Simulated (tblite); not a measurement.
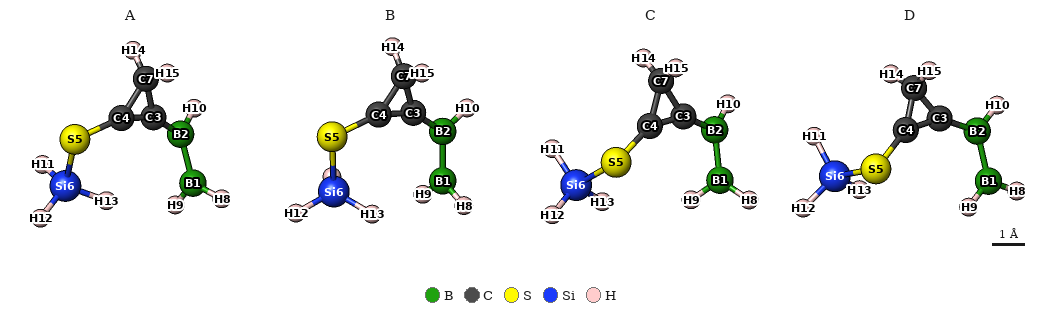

4 geometries from one relaxation of C₃H₈B₂SSi, in shuffled order. The picture is a ball-and-stick view, seen at a tilt.

All numbers below come from tblite, GFN2-xTB geometry optimisation, gas phase. 

> Put them in the order of the run, from the start to the converged end.

D, C, A, B. They are steps 0, 51, 96, 184, at +1.713 eV, +0.361 eV, +0.080 eV relative to the last. The largest move after the best rigid fit is that of H11, 2.15 Å. By element the largest moves are H 2.15 Å, S 1.39 Å, B 0.86 Å, Si 0.79 Å, C 0.64 Å. Some distances before and after: C3–C7 1.391 → 1.528 Å, C3–C4 1.437 → 1.327 Å, C4–S5 1.791 → 1.702 Å, C4–C7 1.400 → 1.482 Å. Among the angles between lasting bonds that change: H14–C7–H15 123.4° → 113.4°, C3–C7–C4 62.0° → 52.3°, C4–S5–Si6 91.3° → 99.9°. Among other motions, torsion angles change about B1–B2 by about 90°, C4–S5 by about 85°. After 184 geometry steps the energy has fallen by 1.713 eV.

The GFN2-xTB geometry optimisation behind this (15 atoms in its input) took 2.3 s of wall time on one thread of Arm Neoverse N1, with a peak memory of 0.18 GiB. The host was shared, so the time is rough.
